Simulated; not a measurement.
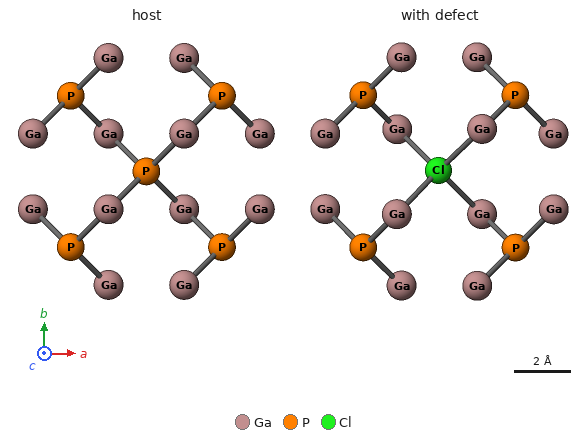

Left: perfect GaP. Right: the same region with one point defect, after relaxing the atoms in a supercell of 64 sites. The picture is a ball-and-stick view of the atoms within 5.4 Å of one point, in a slice 4.2 Å thick across the line of sight, seen along the c axis.

Computed with DFT, PBEsol, PAW, plane waves. Settings: plane-wave cutoff 420 eV; k-point mesh 1 × 1 × 1; mesh shifted by (0.25, 0.25, 0.25); no spin polarisation. Fermi-Dirac smearing of 0.01 eV. A uniform background neutralises the charged cell. The axes drawn are those of the host's conventional cell.

> Which defect is it?

A phosphorus atom is replaced by chlorine.

The charge state of the cell is +2.

> How does the lattice respond?

In the host the P atom has 4 Ga at 2.35 Å; the Cl atom ends with 4 Ga at 2.57 to 2.68 Å. Of the host's atoms, a gallium atom moves furthest from its site, by 0.30 Å. The Cl atom itself moves 0.06 Å from where it was put.

Limits of the set-up: the cell is charged, on a uniform background, and energies carry no finite-size correction.

Timing: the PBEsol relaxation behind this (64 atoms in its input) needed 8.4 s of wall time on one NVIDIA GB300 GPU, with 8 threads of Arm Neoverse V2. The machine was shared, so the time is rough. The program was a development build.
